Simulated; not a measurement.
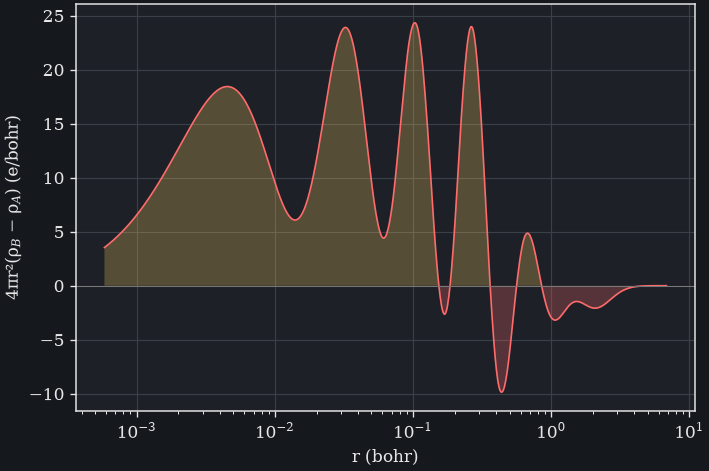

Two nuclei with the same 83 electrons, [Xe] 4f14 5d10 6s2 6p3 (high spin), were computed: Rn³⁺; U⁹⁺. Theory: scalar-relativistic Kohn-Sham, PBEsol, spin-polarised, spherical densities, point nucleus (computed with the in-house radial solver).

The plot shows the radial density of run B less that of run A; on the logarithmic r axis, areas aren't charges.

**Which run is A and which is B? Where does the charge move?**

A is Rn³⁺; B is U⁹⁺. B holds 5.5 electrons more than A where the difference is positive (most at r = 0.10 bohr) and 5.5 electrons fewer where it is negative (most at r = 0.44 bohr), with no net change. The larger nuclear charge draws every shell in.

Cost: of two timed runs behind this, the shorter took 0.35 s of wall time and the longer 0.37 s, on one thread (processor not recorded).
